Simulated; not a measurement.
**Run report: C2H7OSi, geometry relaxation**

C2H7OSi, multiplicity 2, computed with B3LYP/def2-SVP, UKS.

Figures and captions count atoms from 1; the log counts them from 0 in places.

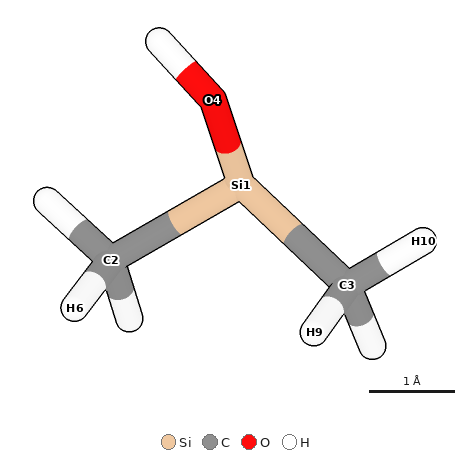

Figure 1. The input geometry (stick view, seen at a tilt; atoms are numbered from 1 in the order of the input). Bond lengths as drawn: C–H 1.09 Å, C–Si 1.86 to 1.87 Å, H–O 0.96 Å and O–Si 1.66 Å.

### Input file
```yaml
crystal:
  periodic: [false, false, false]
  atoms:
    - {symbol: Si, position_ang: [0.089930, 0.200980, -0.204700]}
    - {symbol: C, position_ang: [0.959910, 0.370300, 1.442320]}
    - {symbol: C, position_ang: [0.639300, -1.339490, -1.093220]}
    - {symbol: O, position_ang: [0.516200, 1.448090, -1.213440]}
    - {symbol: H, position_ang: [0.664600, 1.288070, 1.959260]}
    - {symbol: H, position_ang: [2.044780, 0.393380, 1.311290]}
    - {symbol: H, position_ang: [0.718200, -0.468650, 2.101280]}
    - {symbol: H, position_ang: [0.405110, -2.234400, -0.510590]}
    - {symbol: H, position_ang: [1.717690, -1.322690, -1.268870]}
    - {symbol: H, position_ang: [0.142180, -1.426990, -2.062380]}
    - {symbol: H, position_ang: [0.312140, 2.338130, -0.925910]}
basis:
  gaussian:
    orbitals: def2-SVP
relax: {}
magnetization:
  spin_polarized: true
  initial_magnetization: 1
hamiltonian:
  xc: {name: B3LYP}
```

Launch command:
```bash
dft run molecule.yaml --threads 8 --pin off --max-ram 17400MiB --events-out events.jsonl --progress --plain --runs-dir runs
```

### Output
```
The last accepted step is kept in runs//last_step.txt (removed where the run ends without a failure and the disk answers)
Functional definition: B3LYP
  name "B3LYP"
  parameter a0 = 0.2
  parameter ax = 0.72
  parameter ac = 0.81
  exchange = (1 - a0 - ax)*slater_x + ax*b88_x + a0*exact_x
  correlation = (1 - ac)*vwn_rpa_c + ac*lyp_c
1019 factors; integrals over basis functions are off by at most 3.6e-4 eV
mean field evaluation 1: about -12095.3341 eV, gradient 5.4e1 eV
mean field evaluation 2: about -12082.9422 eV, gradient 7.5e1 eV
mean field evaluation 4: about -12108.0076 eV, gradient 3.1e0 eV
mean field evaluation 8: about -12108.0567 eV, gradient 9.2e-2 eV
mean field evaluation 16: about -12108.0568 eV, gradient 7.6e-5 eV
mean field -12108.05676406 eV, -444.9628789436 hartree, gradient 7.6e-5 eV, S^2 0.751145; 0 other end points of the search recorded, 0 dependent functions left out
the calculation of the forces begins
reference -12108.05699193 eV, -444.9628873176 hartree; 21, 20 occupied and 74, 75 virtual orbitals, 1019 factors
relax step   1: F+E_penalty+E_count = -12108.05676406 eV  Δ(F+E_penalty+E_count) = +0.000e0 eV  max|allowed force component| = 5.944e-1 eV/Å  Δτ_max = 0.0000 Å  (28 SCF iters, accepted)
these checks for a lower state are left out or cut short: starts, cluster_reference, orbital_swaps, neighbouring_geometries, increment
1019 factors; integrals over basis functions are off by at most 3.8e-4 eV
mean field -12108.08569278 eV, -444.9639420544 hartree, gradient 3.1e-5 eV, S^2 0.751155; 0 other end points of the search recorded, 0 dependent functions left out
the calculation of the forces begins
reference -12108.08592179 eV, -444.9639504703 hartree; 21, 20 occupied and 74, 75 virtual orbitals, 1019 factors
relax step   2: F+E_penalty+E_count = -12108.08569278 eV  Δ(F+E_penalty+E_count) = -2.893e-2 eV  max|allowed force component| = 3.737e-1 eV/Å  Δτ_max = 0.0303 Å  (27 SCF iters, accepted)
these checks for a lower state are left out or cut short: starts, cluster_reference, orbital_swaps, neighbouring_geometries, increment
1019 factors; integrals over basis functions are off by at most 3.9e-4 eV
mean field -12108.09274985 eV, -444.9642013971 hartree, gradient 2.5e-5 eV, S^2 0.751183; 0 other end points of the search recorded, 0 dependent functions left out
the calculation of the forces begins
reference -12108.09297924 eV, -444.9642098271 hartree; 21, 20 occupied and 74, 75 virtual orbitals, 1019 factors
relax step   3: F+E_penalty+E_count = -12108.09274985 eV  Δ(F+E_penalty+E_count) = -7.057e-3 eV  max|allowed force component| = 7.985e-2 eV/Å  Δτ_max = 0.0238 Å  (28 SCF iters, accepted)
these checks for a lower state are left out or cut short: starts, cluster_reference, orbital_swaps, neighbouring_geometries, increment
1019 factors; integrals over basis functions are off by at most 3.9e-4 eV
mean field evaluation 32: about -12108.0932 eV, gradient 1.4e-5 eV
mean field -12108.09322952 eV, -444.9642190245 hartree, gradient 1.4e-5 eV, S^2 0.751181; 0 other end points of the search recorded, 0 dependent functions left out
the calculation of the forces begins
reference -12108.09345904 eV, -444.9642274591 hartree; 21, 20 occupied and 74, 75 virtual orbitals, 1019 factors
relax step   4: F+E_penalty+E_count = -12108.09322952 eV  Δ(F+E_penalty+E_count) = -4.797e-4 eV  max|allowed force component| = 3.941e-2 eV/Å  Δτ_max = 0.0042 Å  (24 SCF iters, accepted)
these checks for a lower state are left out or cut short: starts, cluster_reference, orbital_swaps, neighbouring_geometries, increment
1019 factors; integrals over basis functions are off by at most 3.9e-4 eV
mean field -12108.09338142 eV, -444.9642246066 hartree, gradient 1.2e-5 eV, S^2 0.751181; 0 other end points of the search recorded, 0 dependent functions left out
the calculation of the forces begins
reference -12108.09361092 eV, -444.9642330407 hartree; 21, 20 occupied and 74, 75 virtual orbitals, 1019 factors
relax step   5: F+E_penalty+E_count = -12108.09338142 eV  Δ(F+E_penalty+E_count) = -1.519e-4 eV  max|allowed force component| = 2.188e-2 eV/Å  Δτ_max = 0.0031 Å  (25 SCF iters, accepted)
these checks for a lower state are left out or cut short: starts, cluster_reference, orbital_swaps, neighbouring_geometries, increment
1019 factors; integrals over basis functions are off by at most 3.9e-4 eV
mean field -12108.09349543 eV, -444.9642287964 hartree, gradient 1.7e-5 eV, S^2 0.751181; 0 other end points of the search recorded, 0 dependent functions left out
the calculation of the forces begins
reference -12108.09372489 eV, -444.9642372290 hartree; 21, 20 occupied and 74, 75 virtual orbitals, 1019 factors
relax step   6: F+E_penalty+E_count = -12108.09349543 eV  Δ(F+E_penalty+E_count) = -1.140e-4 eV  max|allowed force component| = 1.147e-2 eV/Å  Δτ_max = 0.0045 Å  (25 SCF iters, accepted)
these checks for a lower state are left out or cut short: starts, cluster_reference, orbital_swaps, neighbouring_geometries, increment
1019 factors; integrals over basis functions are off by at most 3.9e-4 eV
mean field -12108.09352469 eV, -444.9642298717 hartree, gradient 8.0e-5 eV, S^2 0.751181; 0 other end points of the search recorded, 0 dependent functions left out
the calculation of the forces begins
reference -12108.09375413 eV, -444.9642383035 hartree; 21, 20 occupied and 74, 75 virtual orbitals, 1019 factors
relax step   7: F+E_penalty+E_count = -12108.09352469 eV  Δ(F+E_penalty+E_count) = -2.926e-5 eV  max|allowed force component| = 3.896e-3 eV/Å  Δτ_max = 0.0029 Å  (22 SCF iters, accepted)
1019 factors; integrals over basis functions are off by at most 3.9e-4 eV
mean field evaluation 64: about -12108.0935 eV, gradient 1.5e-3 eV
```

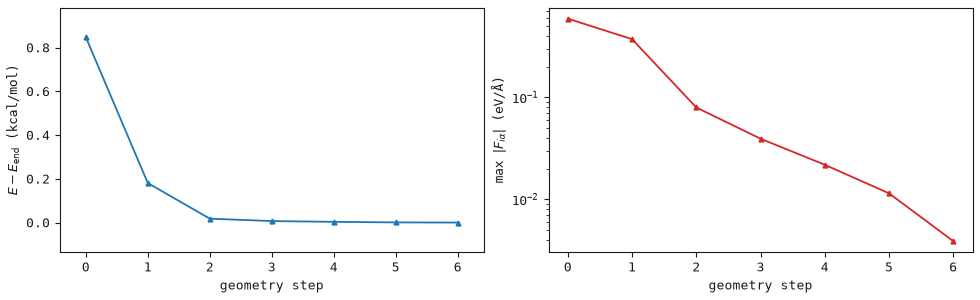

Figure 2. Progress of the relaxation, step by step (the first geometry is step 0 here and step 1 in the log).

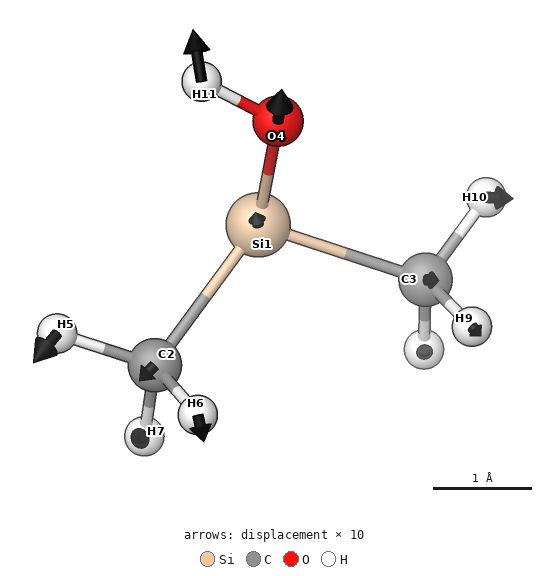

Figure 3. The starting structure with the displacements as black arrows, magnified 10 times (ball-and-stick view, seen at a tilt). The two geometries are laid on each other by the best rigid fit. After 6 geometry steps the energy has fallen by 0.85 kcal/mol. The largest force component goes from 0.59 to 0.0039 eV/Å. The largest move after the best rigid fit is that of H11, 0.056 Å. By element the largest moves are H 0.056 Å, O 0.043 Å, C 0.024 Å, Si 0.017 Å. Among the contacts that change: Si1–C2 1.870 → 1.899 Å, Si1–O4 1.660 → 1.687 Å, Si1–C3 1.861 → 1.886 Å, C2–H6 1.093 → 1.105 Å. (Atoms are counted from 1 in the order of the input.)

```
mean field -12108.09352469 eV, -444.9642298717 hartree, gradient 8.0e-5 eV, S^2 0.751181; 1 other end points of the search recorded, 0 dependent functions left out
the calculation of the forces begins
reference -12108.09375413 eV, -444.9642383035 hartree; 21, 20 occupied and 74, 75 virtual orbitals, 1019 factors
Total energy: -12108.09375413 eV, -444.9642383035 hartree
Atom 0 at     0.089087     0.215785    -0.212288 Å, force     0.000577     0.000801    -0.001720 eV/Å
Atom 1 at     0.964944     0.371561     1.465386 Å, force    -0.002914    -0.001267    -0.003896 eV/Å
Atom 2 at     0.638303    -1.353384    -1.102389 Å, force    -0.001188     0.003059     0.003097 eV/Å
Atom 3 at     0.519539     1.481168    -1.241471 Å, force     0.000137    -0.002938    -0.000103 eV/Å
Atom 4 at     0.687159     1.296813     1.995355 Å, force    -0.000721     0.002210     0.001328 eV/Å
Atom 5 at     2.061064     0.372954     1.324994 Å, force     0.003753     0.000306     0.000398 eV/Å
Atom 6 at     0.701729    -0.478420     2.116205 Å, force    -0.000291    -0.001098     0.001581 eV/Å
Atom 7 at     0.398928    -2.247859    -0.505411 Å, force    -0.000501    -0.001549     0.000767 eV/Å
Atom 8 at     1.729907    -1.330433    -1.270466 Å, force     0.003051    -0.000698    -0.001131 eV/Å
Atom 9 at     0.145341    -1.449833    -2.082056 Å, force    -0.001355    -0.000351    -0.002018 eV/Å
Atom 10 at     0.274040     2.368378    -0.952820 Å, force    -0.000548     0.001526     0.001698 eV/Å
Dipole moment:    -0.002971     0.100810     0.209746 e Å
```

### Trajectory as extended XYZ (Å, eV, eV/Å), 7 frames, from step=1 to step=7
```
11
Properties=species:S:1:pos:R:3:forces:R:3 step=1 energy=-12108.05676
Si    0.0899    0.2010   -0.2047   -0.3869  -0.2760   0.2259
C     0.9599    0.3703    1.4423   -0.0913   0.0238   0.2395
C     0.6393   -1.3395   -1.0932   -0.1424  -0.1763  -0.0458
O     0.5162    1.4481   -1.2134    0.2275   0.3012  -0.5944
H     0.6646    1.2881    1.9593   -0.0615   0.2365   0.1630
H     2.0448    0.3934    1.3113    0.4080   0.0114  -0.0900
H     0.7182   -0.4687    2.1013   -0.0809  -0.2261   0.1799
H     0.4051   -2.2344   -0.5106   -0.0731  -0.2470   0.1552
H     1.7177   -1.3227   -1.2689    0.4029   0.0468  -0.0571
H     0.1422   -1.4270   -2.0624   -0.1214  -0.0424  -0.2686
H     0.3121    2.3381   -0.9259   -0.0811   0.3481   0.0924
11
Properties=species:S:1:pos:R:3:forces:R:3 step=2 energy=-12108.08569
Si    0.1043    0.2055   -0.2098   -0.3737  -0.1413   0.1735
C     0.9628    0.3753    1.4602    0.0616   0.0013   0.1268
C     0.6374   -1.3530   -1.1043    0.0324  -0.0977  -0.0431
O     0.5117    1.4672   -1.2274    0.1633   0.2264  -0.3052
H     0.6691    1.2976    1.9834   -0.0180   0.0592   0.0212
H     2.0567    0.3938    1.3288    0.1214   0.0028  -0.0027
H     0.7119   -0.4700    2.1184   -0.0232  -0.0647   0.0281
H     0.3979   -2.2506   -0.5158   -0.0170  -0.0473   0.0509
H     1.7246   -1.3369   -1.2804    0.1173  -0.0085  -0.0264
H     0.1384   -1.4419   -2.0795   -0.0310   0.0058  -0.0619
H     0.2951    2.3597   -0.9387   -0.0331   0.0640   0.0390
11
Properties=species:S:1:pos:R:3:forces:R:3 step=3 energy=-12108.09275
Si    0.0860    0.2131   -0.2110    0.0092  -0.0375   0.0572
C     0.9647    0.3710    1.4641    0.0306   0.0186   0.0586
C     0.6387   -1.3534   -1.1021    0.0141  -0.0392  -0.0440
O     0.5122    1.4779   -1.2366    0.0277   0.0798  -0.0780
H     0.6808    1.2960    1.9935    0.0081  -0.0209  -0.0086
H     2.0630    0.3799    1.3279   -0.0526  -0.0038  -0.0114
H     0.7066   -0.4788    2.1187    0.0018   0.0150  -0.0199
H     0.3981   -2.2503   -0.5079    0.0039   0.0214  -0.0082
H     1.7314   -1.3341   -1.2737   -0.0456   0.0126   0.0165
H     0.1438   -1.4472   -2.0821    0.0121  -0.0036   0.0190
H     0.2847    2.3726   -0.9558   -0.0094  -0.0425   0.0189
11
Properties=species:S:1:pos:R:3:forces:R:3 step=4 energy=-12108.09323
Si    0.0884    0.2132   -0.2105   -0.0089   0.0074   0.0178
C     0.9650    0.3718    1.4668    0.0095   0.0035   0.0098
C     0.6383   -1.3542   -1.1036    0.0042  -0.0062  -0.0074
O     0.5134    1.4794   -1.2390    0.0244   0.0069  -0.0394
H     0.6835    1.2965    1.9966    0.0003  -0.0071  -0.0071
H     2.0618    0.3780    1.3280   -0.0107  -0.0014  -0.0031
H     0.7055   -0.4783    2.1194   -0.0005   0.0026  -0.0072
H     0.3979   -2.2499   -0.5085    0.0017   0.0050  -0.0008
H     1.7302   -1.3332   -1.2730   -0.0085   0.0033   0.0044
H     0.1447   -1.4489   -2.0836    0.0021   0.0033   0.0084
H     0.2813    2.3723   -0.9575   -0.0136  -0.0171   0.0246
11
Properties=species:S:1:pos:R:3:forces:R:3 step=5 energy=-12108.09338
Si    0.0882    0.2140   -0.2105   -0.0032   0.0170   0.0009
C     0.9651    0.3715    1.4667   -0.0045  -0.0019  -0.0065
C     0.6383   -1.3538   -1.1031   -0.0048   0.0035   0.0067
O     0.5155    1.4797   -1.2400    0.0157  -0.0142  -0.0219
H     0.6852    1.2963    1.9966   -0.0006   0.0008  -0.0001
H     2.0611    0.3757    1.3260    0.0051   0.0000   0.0000
H     0.7043   -0.4788    2.1180   -0.0004  -0.0014   0.0009
H     0.3984   -2.2490   -0.5074    0.0006  -0.0018   0.0004
H     1.7298   -1.3310   -1.2711    0.0052  -0.0001  -0.0011
H     0.1453   -1.4488   -2.0829   -0.0009   0.0010  -0.0006
H     0.2790    2.3709   -0.9573   -0.0123  -0.0030   0.0213
11
Properties=species:S:1:pos:R:3:forces:R:3 step=6 energy=-12108.09349
Si    0.0884    0.2153   -0.2114    0.0004   0.0091  -0.0044
C     0.9650    0.3714    1.4660   -0.0083  -0.0038  -0.0115
C     0.6382   -1.3534   -1.1024   -0.0054   0.0071   0.0101
O     0.5184    1.4804   -1.2411    0.0046  -0.0115  -0.0057
H     0.6870    1.2964    1.9961   -0.0007   0.0041   0.0029
H     2.0608    0.3732    1.3244    0.0087   0.0008   0.0021
H     0.7024   -0.4789    2.1166    0.0002  -0.0021   0.0039
H     0.3988   -2.2482   -0.5060   -0.0002  -0.0031   0.0007
H     1.7298   -1.3295   -1.2696    0.0076  -0.0023  -0.0033
H     0.1457   -1.4491   -2.0822   -0.0018  -0.0007  -0.0044
H     0.2755    2.3691   -0.9553   -0.0052   0.0024   0.0095
11
Properties=species:S:1:pos:R:3:forces:R:3 step=7 energy=-12108.09353
Si    0.0891    0.2158   -0.2123    0.0006   0.0008  -0.0017
C     0.9649    0.3716    1.4654   -0.0029  -0.0013  -0.0039
C     0.6383   -1.3534   -1.1024   -0.0012   0.0031   0.0031
O     0.5195    1.4812   -1.2415    0.0001  -0.0029  -0.0001
H     0.6872    1.2968    1.9954   -0.0007   0.0022   0.0013
H     2.0611    0.3730    1.3250    0.0038   0.0003   0.0004
H     0.7017   -0.4784    2.1162   -0.0003  -0.0011   0.0016
H     0.3989   -2.2479   -0.5054   -0.0005  -0.0015   0.0008
H     1.7299   -1.3304   -1.2705    0.0031  -0.0007  -0.0011
H     0.1453   -1.4498   -2.0821   -0.0014  -0.0004  -0.0020
H     0.2740    2.3684   -0.9528   -0.0005   0.0015   0.0017
```

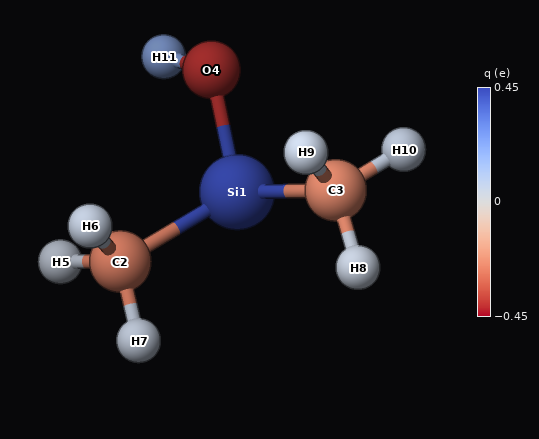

Figure 4. Mulliken charges, as the colour of each atom (ball-and-stick view, seen at a tilt; atoms are numbered from 1 in the order of the input; Mulliken charges depend strongly on the basis). By element: Si +0.43, C −0.25 to −0.24, O −0.40 and H +0.04 to +0.18 e.

### Key numbers

```json
{"quantity": "outcome", "value": "converged"}
{"quantity": "total energy", "value": "−444.964238 hartree"}
{"quantity": "basis functions", "value": "95"}
{"quantity": "largest force", "value": "0.005 eV/Å"}
{"quantity": "⟨S²⟩", "value": "0.751"}
{"quantity": "SCF solution under orbital rotations", "value": "stable"}
{"quantity": "dipole moment", "value": "1.12 D"}
{"quantity": "hardware", "value": "8 threads of Arm Neoverse V1, 24 GiB of memory available, shared host"}
{"quantity": "wall time", "value": "7.2 s (CPU time 47 s)"}
{"quantity": "peak memory", "value": "0.26 GiB"}
```
